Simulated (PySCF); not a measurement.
```xyz
16

C     1.8948    0.1984   -0.3027
C     0.3852    0.2714   -0.5992
C    -0.2008   -1.0883   -0.8638
C    -1.1899   -1.3859   -0.0368
C    -1.4723   -0.2817    0.9354
C    -0.4316    0.7242    0.5707
O    -0.6279    2.0490    0.8886
H     2.0729   -0.4490    0.5521
H     2.2920    1.1865   -0.0788
H     2.4282   -0.2016   -1.1619
H     0.2532    0.9307   -1.4756
H     0.1857   -1.7176   -1.6471
H    -1.7551   -2.3021   -0.0286
H    -2.4885    0.1183    0.8248
H    -1.3879   -0.6258    1.9737
H     0.0343    2.5824    0.4376
```

Geometry: GFN2-xTB.

Level of theory: PySCF 2.14.0, density-fitted response routines, UKS B3LYP, pcH-1 on C H O, non-relativistic, mean-field spin-orbit, GIAO.

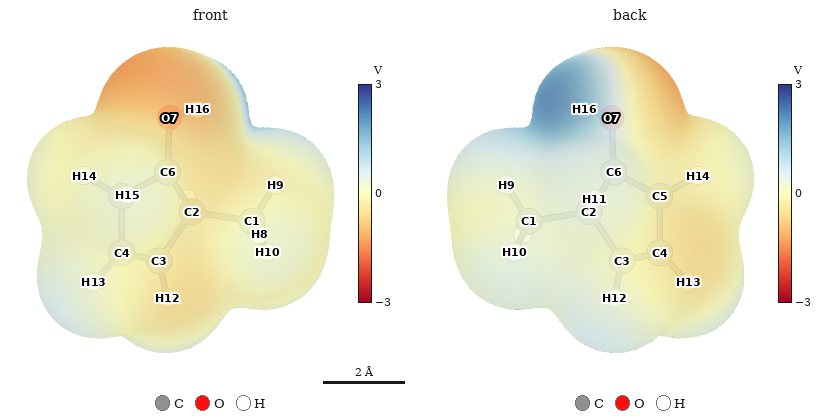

C$_{6}$H$_{9}$O (SMILES C[C@H]1C=CC[C]1O) (doublet). The electrostatic potential painted on the density surface at 0.001 e/bohr³, seen from the front and from behind; red is negative and blue positive.

Question: Where is the surface potential most negative and most positive?

Answer: The most negative region (about −1.3 V) lies over O7, the most positive (about +2.1 V) over H16. O7 is a likely acceptor of a hydrogen bond.

The PySCF run behind this (16 atoms in its input) took 55 s on one thread of Arm Neoverse V2, with a peak memory of 0.97 GiB. The host was shared with other jobs, which can slow a run.
